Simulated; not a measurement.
**MgO$_{2}$: geometry relaxation (part 1 of 2)**

- system: MgO$_{2}$ (slab, 3 atoms in the cell)
- method: DFT PBE+D3(BJ), scalar-relativistic, plane waves, PAW, PAW set soft_1, spin-polarised

The input holds or restrains some coordinates. Figures and captions count atoms from 1; the log counts them from 0 in places.

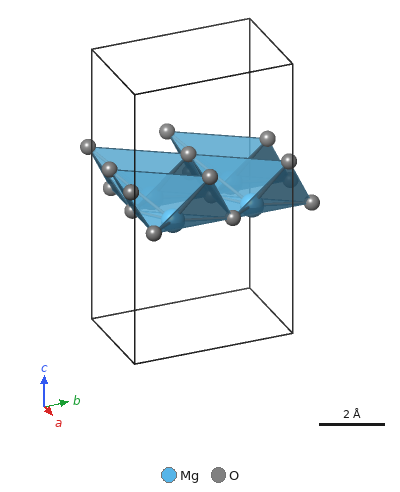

The starting structure (polyhedral view of the 2 × 2 repeat of the cell, with the vacuum cut short, seen slightly off an axis; polyhedra are completed across the faces of the cell).

## Input file
```yaml
crystal:
  lattice:
    - [3.2945170974, 0.0, 0.0]
    - [-1.6472585487, 2.8531354995, 0.0]
    - [0.0, 0.0, 15.5]
  atoms:
    - { symbol: Mg, position: [0.3333333333, 0.6666666667, 0.2580645161] }
    - { symbol: O, position: [0.6666666667, 0.3333333333, 0.2580645161] }
    - { symbol: O, position: [0.8333333333, 1.0, 0.3610570484], spin: 2.0 }
basis:
  ecutwfc: 420
kpoints:
  mp_grid: { grid: [9, 9, 1] }
hamiltonian:
  xc: pbe
  pseudopotentials: { kind: paw, paw: { folder: soft_1 } }
  dispersion: d3bj
scf:
  occupations: { method: gaussian, width: 0.05 }
output:
  forces: true
  eigenvalues: true
  populations: true
magnetization:
  spin_polarized: true
relax:
  adjacent_minimum: "off"
  f_tol: 0.025
  max_steps: 16
  constraints: [{ sites: [0, 1] }, { sites: [2], fix: xy }]
efield:
  axis: 3
  dipole_correction: true
  ramp_width: 0.04
```

Run as:
```bash
dft run input.yaml --threads 1 --pin off --max-ram 3072MiB --backend cpu --events-out ev --progress --plain --runs-dir out
```

## The program's output
```
Engine: dft, x86_64-unknown-linux-gnu
Pseudopotentials: kind: paw
Pseudopotential: Mg, paw, valence charge 10, recommended cutoff 420 eV (normal), [file]
Pseudopotential: O, paw, valence charge 6, recommended cutoff 420 eV (normal), [file]
Functional definition: PBE
  parameter kappa = 0.804
  parameter beta = 0.06672455060314922
  exchange = pbe_x(kappa = kappa, mu = beta*pi^2/3)
  correlation = pbe_c(beta = beta)
Crystal: 3 atoms, lattice volume = 145.695 Å³
Basis set: ecut = 420 eV, 2907 PW (Γ), exchange–correlation on 48×48×216 points (8 copies of the dense FFT grid, shifted against one another)
Bands: 16, of which v1, the nominal top of the filled ones, is band 11 counted from 1 (10 counted from 0)
Symmetry: 1 space group operations
k-points: 41 of 81 (time reversal used)
Non-local potential: Mg, projectors of the file, l = 0: 3, l = 1: 2, l = 2: 1
Non-local potential: O, projectors of the file, l = 0: 2, l = 1: 2, l = 2: 1
PAW form: soft (Blöchl's): semilocal exchange-correlation on the pseudo side does not see the compensation charge
PAW one-centre angular grid: Mg, 110 points (default); XC on 64 Gauss nodes
PAW one-centre angular grid: O, 110 points (default); XC on 64 Gauss nodes
Initial density: superposition of atomic densities (neutral atoms: chi_scale 0, normalization atom)
Starting moments: Σ|m| = 2 μB on 1 of 3 sites
Initial wavefunctions: pseudopotential atomic-orbital guess
Functional: x = pbe(κ = 0.804, μ = 0.2195149727645171), c = pbe(β = 0.06672455060314922)
SCF iter   1: F=—  HF=-3058.395551 eV  |F-HF|=—  |Δ(HF+E_count)|=         —  Δρ=4.30e-2 (↑4.30e-2 ↓3.88e-2)  dr2=1.07e1  dr2_m=1.53e-1  M=2.000 μB ∫|m|=2.017 μB  β_m=0.30  ethr=3.10e-3  p=0.000 e·Å  D=5.56e-6 V/Å  ΔV_dip=-0.00 eV  dr2_dipole=4.80e-4  V_vac-E_F(+/−)=8.67/8.67 eV  ⟨swp⟩=6.7  Hψ=7904  notcnv=0
efield: sawtooth ramp at fractional position 0.7896 (placed from the atoms, in the widest stretch of the axis that holds none; the zero of the levels goes with the place), width 0.0400; the density the first Hamiltonian is built on has a dipole p = 0.000 e·Å; the dipole correction subtracts the counter field D = 5.56e-6 V/Å, which shifts the + side's vacuum level by -0.00 eV against the − side's; the planar-averaged density in the ramp window peaks in size at 6.9e-6 e/Å³
preconditioner: auto → LDOS  [metal: Δε(μ)=0.026 eV  Ē_g=15.244 eV  σ=0.050 eV  W_gap=0.27  n_scr=8 (ndim 8)  ℏωp=11.5 eV  f_vac=0.667  D(μ)=1.71/eV (n_scr^D=6)]
spin=Collinear: LDOS preconditioning applied to the charge; magnetization (m = ρ↑ − ρ↓) channel mixes plain (no charge-response kernel on spin).
SCF iter   2: F=—  HF=-3056.444451 eV  |F-HF|=—  |Δ(HF+E_count)|=    1.95e0  Δρ=2.32e-2 (↑2.32e-2 ↓2.22e-2)  dr2=3.15e0  dr2_m=1.51e-1  M=2.000 μB ∫|m|=2.025 μB  β_m=0.30  ethr=3.10e-3  p=-0.149 e·Å  D=-1.85e-1 V/Å  ΔV_dip=2.87 eV  dr2_dipole=3.27e-2  V_vac-E_F(+/−)=8.46/5.59 eV  ⟨swp⟩=3.2  Hψ=3143  notcnv=0  defer=45  κ⁻¹=1.0e0(r=1)
SCF iter   3: F=—  HF=-3055.943594 eV  |F-HF|=—  |Δ(HF+E_count)|=   5.01e-1  Δρ=1.67e-2 (↑1.03e-2 ↓1.67e-2)  dr2=3.80e-1  dr2_m=1.57e-1  M=2.000 μB ∫|m|=2.034 μB  β_m=0.30  ethr=3.10e-3  p=-0.248 e·Å  D=-3.08e-1 V/Å  ΔV_dip=4.77 eV  dr2_dipole=6.58e-2  V_vac-E_F(+/−)=8.08/3.31 eV  ⟨swp⟩=3.9  Hψ=3482  notcnv=0  defer=41  κ⁻¹=1.4e-2(r=2)
SCF iter   4: F=—  HF=-3055.974554 eV  |F-HF|=—  |Δ(HF+E_count)|=   3.10e-2  Δρ=1.24e-2 (↑1.24e-2 ↓1.10e-2)  dr2=1.44e-1  dr2_m=1.55e-1  M=2.000 μB ∫|m|=2.039 μB  β_m=0.30  ethr=1.73e-3  p=-0.150 e·Å  D=-1.86e-1 V/Å  ΔV_dip=2.88 eV  dr2_dipole=4.13e-3  V_vac-E_F(+/−)=7.68/4.80 eV  ⟨swp⟩=3.8  Hψ=3170  notcnv=0  defer=46  κ⁻¹=3.9e-3(r=3)
SCF iter   5: F=—  HF=-3055.991960 eV  |F-HF|=—  |Δ(HF+E_count)|=   1.74e-2  Δρ=1.09e-2 (↑7.99e-3 ↓1.09e-2)  dr2=3.82e-2  dr2_m=1.12e-1  M=2.000 μB ∫|m|=2.043 μB  β_m=0.30  ethr=6.56e-4  p=-0.172 e·Å  D=-2.14e-1 V/Å  ΔV_dip=3.32 eV  dr2_dipole=2.63e-3  V_vac-E_F(+/−)=7.64/4.32 eV  ⟨swp⟩=3.4  Hψ=2164  notcnv=0  defer=46  κ⁻¹=4.4e-4(r=4)
SCF iter   6: F=—  HF=-3056.024295 eV  |F-HF|=—  |Δ(HF+E_count)|=   3.23e-2  Δρ=9.06e-3 (↑5.86e-3 ↓9.06e-3)  dr2=3.65e-2  dr2_m=6.59e-2  M=2.000 μB ∫|m|=2.046 μB  β_m=0.30  ethr=1.73e-4  p=-0.175 e·Å  D=-2.17e-1 V/Å  ΔV_dip=3.36 eV  dr2_dipole=1.92e-3  V_vac-E_F(+/−)=7.68/4.32 eV  ⟨swp⟩=2.0  Hψ=1766  notcnv=0  defer=48  κ⁻¹=1.7e-5(r=5)
SCF iter   7: F=—  HF=-3056.040544 eV  |F-HF|=—  |Δ(HF+E_count)|=   1.62e-2  Δρ=6.01e-3 (↑5.08e-3 ↓6.01e-3)  dr2=1.77e-2  dr2_m=3.77e-2  M=2.000 μB ∫|m|=2.047 μB  β_m=0.30  ethr=1.66e-4  p=-0.174 e·Å  D=-2.17e-1 V/Å  ΔV_dip=3.36 eV  dr2_dipole=1.36e-3  V_vac-E_F(+/−)=7.59/4.23 eV  ⟨swp⟩=2.4  Hψ=1922  notcnv=0  defer=52  κ⁻¹=1.6e-5(r=6)
SCF iter   8: F=—  HF=-3056.050564 eV  |F-HF|=—  |Δ(HF+E_count)|=   1.00e-2  Δρ=4.87e-3 (↑4.87e-3 ↓2.62e-3)  dr2=8.82e-3  dr2_m=1.77e-2  M=2.000 μB ∫|m|=2.047 μB  β_m=1.00  ethr=8.03e-5  p=-0.187 e·Å  D=-2.33e-1 V/Å  ΔV_dip=3.61 eV  dr2_dipole=7.13e-4  V_vac-E_F(+/−)=7.42/3.81 eV  ⟨swp⟩=3.0  Hψ=2297  notcnv=0  defer=52  κ⁻¹=3.5e-6(r=7)
SCF iter   9: F=—  HF=-3056.060011 eV  |F-HF|=—  |Δ(HF+E_count)|=   9.45e-3  Δρ=1.25e-3 (↑1.25e-3 ↓1.22e-3)  dr2=4.42e-4  dr2_m=1.90e-3  M=2.000 μB ∫|m|=2.052 μB  β_m=0.30  ethr=4.01e-5  p=-0.186 e·Å  D=-2.31e-1 V/Å  ΔV_dip=3.57 eV  dr2_dipole=2.37e-5  V_vac-E_F(+/−)=7.49/3.91 eV  ⟨swp⟩=2.1  Hψ=2560  notcnv=0  defer=59  κ⁻¹=3.5e-6(r=8)
SCF iter  10: F=—  HF=-3056.062412 eV  |F-HF|=—  |Δ(HF+E_count)|=   2.40e-3  Δρ=1.21e-3 (↑9.26e-4 ↓1.21e-3)  dr2=1.95e-4  dr2_m=1.50e-3  M=2.000 μB ∫|m|=2.053 μB  β_m=1.20  ethr=2.01e-6  p=-0.185 e·Å  D=-2.30e-1 V/Å  ΔV_dip=3.57 eV  dr2_dipole=6.18e-9  V_vac-E_F(+/−)=7.47/3.90 eV  ⟨swp⟩=2.0  Hψ=2234  notcnv=0  defer=63
Mixer restart at iter 10: flushing history
spin-set hold released at iteration 10 (site moments contracting): the magnetisation degrees of freedom join the quasi-Newton model from the next iteration; the mixer history was flushed
SCF iter  11: F=—  HF=-3056.063645 eV  |F-HF|=—  |Δ(HF+E_count)|=   1.23e-3  Δρ=7.06e-4 (↑1.84e-4 ↓7.06e-4)  dr2=6.30e-4  dr2_m=1.08e-4  M=2.000 μB ∫|m|=2.054 μB  β_m=0.37  ethr=8.88e-7  p=-0.185 e·Å  D=-2.30e-1 V/Å  ΔV_dip=3.56 eV  dr2_dipole=2.69e-5  V_vac-E_F(+/−)=7.48/3.92 eV  ⟨swp⟩=2.0  Hψ=1862  notcnv=0  defer=63
density mixer auto → msr1: a metal under ldos (density of states about μ 0.86 of a free-electron gas's, 8 screened modes)
SCF iter  12: F=—  HF=-3056.064688 eV  |F-HF|=—  |Δ(HF+E_count)|=   1.04e-3  Δρ=5.15e-4 (↑1.13e-4 ↓5.15e-4)  dr2=1.99e-4  dr2_m=7.48e-5  M=2.000 μB ∫|m|=2.054 μB  β_m=0.69  ethr=8.88e-7  p=-0.185 e·Å  D=-2.30e-1 V/Å  ΔV_dip=3.57 eV  dr2_dipole=2.62e-6  V_vac-E_F(+/−)=7.48/3.90 eV  ⟨swp⟩=2.0  Hψ=1832  notcnv=0  defer=63
SCF iter  13: F=—  HF=-3056.065587 eV  |F-HF|=—  |Δ(HF+E_count)|=   8.99e-4  Δρ=2.73e-4 (↑6.42e-5 ↓2.73e-4)  dr2=7.38e-5  dr2_m=2.74e-5  M=2.000 μB ∫|m|=2.053 μB  β_m=0.73  ethr=8.88e-7  p=-0.186 e·Å  D=-2.30e-1 V/Å  ΔV_dip=3.57 eV  dr2_dipole=1.77e-6  V_vac-E_F(+/−)=7.47/3.90 eV  ⟨swp⟩=2.0  Hψ=2127  notcnv=0  defer=63
SCF iter  14: F=—  HF=-3056.065613 eV  |F-HF|=—  |Δ(HF+E_count)|=   2.61e-5  Δρ=1.56e-4 (↑4.49e-5 ↓1.56e-4)  dr2=1.35e-5  dr2_m=1.10e-5  M=2.000 μB ∫|m|=2.053 μB  β_m=0.87  ethr=7.10e-8  p=-0.185 e·Å  D=-2.30e-1 V/Å  ΔV_dip=3.57 eV  dr2_dipole=2.19e-8  V_vac-E_F(+/−)=7.47/3.90 eV  ⟨swp⟩=10.0  Hψ=8482  notcnv=0
SCF iter  15: F=—  HF=-3056.065637 eV  |F-HF|=—  |Δ(HF+E_count)|=   2.41e-5  Δρ=9.98e-5 (↑6.44e-5 ↓9.98e-5)  dr2=2.04e-5  dr2_m=3.60e-6  M=2.000 μB ∫|m|=2.053 μB  β_m=0.80  ethr=6.12e-8  p=-0.186 e·Å  D=-2.31e-1 V/Å  ΔV_dip=3.58 eV  dr2_dipole=1.24e-6  V_vac-E_F(+/−)=7.47/3.89 eV  ⟨swp⟩=9.0  Hψ=6516  notcnv=0
SCF iter  16: F=-3056.065639 eV  HF=-3056.065640 eV  |F-HF|=1.18e-6  |Δ(HF+E_count)|=   2.69e-6  Δρ=3.53e-5 (↑1.25e-5 ↓3.53e-5)  dr2=2.32e-6  dr2_m=5.88e-7  M=2.000 μB ∫|m|=2.053 μB  ethr=6.12e-8  p=-0.185 e·Å  D=-2.30e-1 V/Å  ΔV_dip=3.57 eV  dr2_dipole=4.51e-7  V_vac-E_F(+/−)=7.47/3.90 eV  ⟨swp⟩=5.3  Hψ=6175  notcnv=0
SCF 1 converged in 16 iterations: F = -3056.065639 eV  dr2 = 2.32e-6
  greatest PAW one-centre occupation: 1.000 electrons in one spin orbital (limit 2), on the Mg atom at site 0 (counted from 0), in its partial waves of l = 1
relax step   1: F+E_penalty+E_count = -3056.06563864 eV  Δ(F+E_penalty+E_count) = +0.000e0 eV  max|allowed force component| = 1.538e-1 eV/Å  Δτ_max = 0.0000 Å  (16 SCF iters, dr2 threshold 1.56e-5 eV, accepted)
Initial density: handed on by an earlier stage of this run
Starting moments: Σ|m| = 2 μB on 1 of 3 sites; this step starts from the density that it was given
Initial wavefunctions: those handed on with the density
iter 1 solved again at ethr=6.24e-6 eV; its pass at ethr=3.10e-3 eV (dr2=1.37e-3 eV) is discarded
SCF iter   1: F=—  HF=-3056.066613 eV  |F-HF|=—  |Δ(HF+E_count)|=         —  Δρ=1.76e-3 (↑1.83e-4 ↓1.76e-3)  dr2=1.35e-3  dr2_m=1.15e-3  M=2.000 μB ∫|m|=2.054 μB  β_m=1.20  ethr=6.24e-6  p=-0.185 e·Å  D=-2.30e-1 V/Å  ΔV_dip=3.57 eV  dr2_dipole=1.54e-5  V_vac-E_F(+/−)=7.44/3.87 eV  ⟨swp⟩=1.0  Hψ=4733  notcnv=0  defer=69
efield: sawtooth ramp at fractional position 0.7896 (handed on by an earlier solve), width 0.0400; the density the first Hamiltonian is built on has a dipole p = -0.185 e·Å; the dipole correction subtracts the counter field D = -2.30e-1 V/Å, which shifts the + side's vacuum level by +3.57 eV against the − side's; the planar-averaged density in the ramp window peaks in size at 6.9e-6 e/Å³
preconditioner: auto → none  [insulator: Δε(μ)=0.325 eV  Ē_g=12.436 eV  σ=0.050 eV  W_gap=1.00  n_scr=8 (ndim 8)  ℏωp=11.5 eV  f_vac=0.700  D(μ)=0.00/eV (n_scr^D=0)  ε∞_Penn≈1.9]
SCF iter   2: F=—  HF=-3056.067660 eV  |F-HF|=—  |Δ(HF+E_count)|=   1.05e-3  Δρ=6.18e-4 (↑6.13e-4 ↓6.18e-4)  dr2=7.20e-4  dr2_m=6.75e-5  M=2.000 μB ∫|m|=2.054 μB  β_m=1.20  ethr=6.14e-6  p=-0.184 e·Å  D=-2.29e-1 V/Å  ΔV_dip=3.54 eV  dr2_dipole=4.83e-5  V_vac-E_F(+/−)=7.45/3.91 eV  ⟨swp⟩=2.0  Hψ=1817  notcnv=0  defer=69  κ⁻¹=1.0e0(r=1)
density mixer auto → broyden: gapped, with few screened modes (density of states about μ 0.83 of a free-electron gas's, 8 screened modes)
SCF iter   3: F=—  HF=-3056.067616 eV  |F-HF|=—  |Δ(HF+E_count)|=   4.45e-5  Δρ=4.18e-4 (↑4.16e-4 ↓4.18e-4)  dr2=2.55e-4  dr2_m=1.99e-5  M=2.000 μB ∫|m|=2.054 μB  β_m=1.20  ethr=3.27e-6  p=-0.186 e·Å  D=-2.31e-1 V/Å  ΔV_dip=3.58 eV  dr2_dipole=6.51e-6  V_vac-E_F(+/−)=7.46/3.88 eV  ⟨swp⟩=2.0  Hψ=1408  notcnv=0  defer=69  κ⁻¹=1.0e-1(r=2)
SCF iter   4: F=—  HF=-3056.067605 eV  |F-HF|=—  |Δ(HF+E_count)|=   1.11e-5  Δρ=2.50e-4 (↑2.27e-4 ↓2.50e-4)  dr2=5.67e-5  dr2_m=6.58e-7  M=2.000 μB ∫|m|=2.054 μB  β_m=1.20  ethr=1.16e-6  p=-0.185 e·Å  D=-2.30e-1 V/Å  ΔV_dip=3.57 eV  dr2_dipole=9.54e-10  V_vac-E_F(+/−)=7.46/3.89 eV  ⟨swp⟩=1.3  Hψ=1350  notcnv=0  defer=69  κ⁻¹=1.6e-2(r=3)
SCF iter   5: F=—  HF=-3056.067622 eV  |F-HF|=—  |Δ(HF+E_count)|=   1.71e-5  Δρ=8.77e-5 (↑8.77e-5 ↓8.55e-5)  dr2=9.26e-6  dr2_m=6.73e-8  M=2.000 μB ∫|m|=2.054 μB  β_m=1.20  ethr=2.58e-7  p=-0.185 e·Å  D=-2.30e-1 V/Å  ΔV_dip=3.57 eV  dr2_dipole=4.71e-10  V_vac-E_F(+/−)=7.46/3.89 eV  ⟨swp⟩=1.5  Hψ=1284  notcnv=0  defer=69  κ⁻¹=1.0e-3(r=4)
SCF iter   6: F=—  HF=-3056.067625 eV  |F-HF|=—  |Δ(HF+E_count)|=   3.11e-6  Δρ=3.27e-5 (↑2.37e-5 ↓3.27e-5)  dr2=1.56e-6  dr2_m=1.03e-7  M=2.000 μB ∫|m|=2.054 μB  β_m=1.20  ethr=4.21e-8  p=-0.185 e·Å  D=-2.30e-1 V/Å  ΔV_dip=3.57 eV  dr2_dipole=7.24e-8  V_vac-E_F(+/−)=7.46/3.89 eV  ⟨swp⟩=2.3  Hψ=1604  notcnv=0  defer=69  κ⁻¹=3.2e-4(r=5)
SCF iter   7: F=-3056.067625 eV  HF=-3056.067625 eV  |F-HF|=2.84e-8  |Δ(HF+E_count)|=   3.88e-7  Δρ=6.25e-6 (↑5.82e-6 ↓6.25e-6)  dr2=9.87e-8  dr2_m=1.42e-9  M=2.000 μB ∫|m|=2.054 μB  ethr=6.72e-9  p=-0.185 e·Å  D=-2.30e-1 V/Å  ΔV_dip=3.57 eV  dr2_dipole=8.79e-9  V_vac-E_F(+/−)=7.46/3.89 eV  ⟨swp⟩=7.8  Hψ=5872  notcnv=0
SCF 2 converged in 7 iterations: F = -3056.067625 eV  dr2 = 9.87e-8
relax step   2: F+E_penalty+E_count = -3056.06762532 eV  Δ(F+E_penalty+E_count) = -1.987e-3 eV  max|allowed force component| = 1.058e-1 eV/Å  Δτ_max = 0.0153 Å  (7 SCF iters, dr2 threshold 1.48e-6 eV, accepted)
```

Time and hardware: a run of the PBE+D3(BJ) relaxation behind this (3 atoms in its input) took 54 s of wall time on one thread of Intel Xeon Platinum 8488C (Sapphire Rapids), with a peak memory of 0.58 GiB. The host was shared, so the time is rough. The program was a development build.
